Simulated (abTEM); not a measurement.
# Monolayer SiC: contrast against defocus

Monolayer SiC, with a = 3.103 Å in the plane. Simulated picture (abTEM, multislice) for a parallel beam of 60 keV electrons through the single layer, with a spherical aberration of −15 µm and a 35 mrad aperture. Underfocus counts as positive. On the right, the intensity at the marked columns in five pictures at separate settings of the focus.

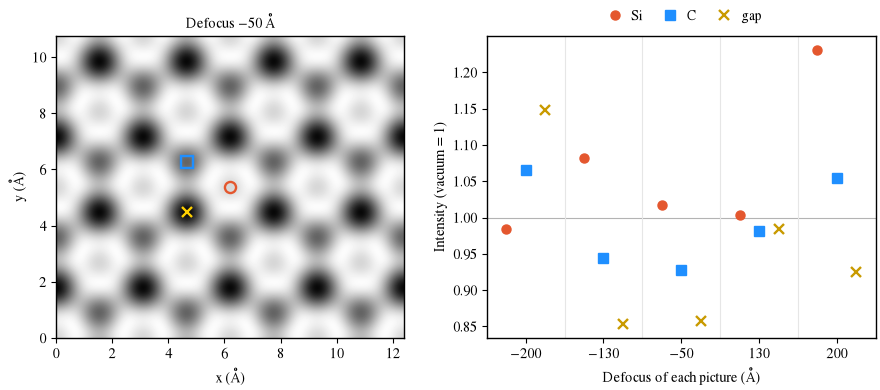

The C column is dark at a defocus of −50 Å (0.93 of the vacuum level) and bright at −200 Å (1.06). Whether atoms look dark or bright is a matter of focus, which is why such pictures are read beside a simulation. In the picture shown, the darkest of these places is the gap between the columns (0.86) and the brightest the Si column (1.02).

Cost of the run (abTEM, HRTEM image, SiC): 8.9 s of wall time on 1 thread of Arm Neoverse N1, shared host.
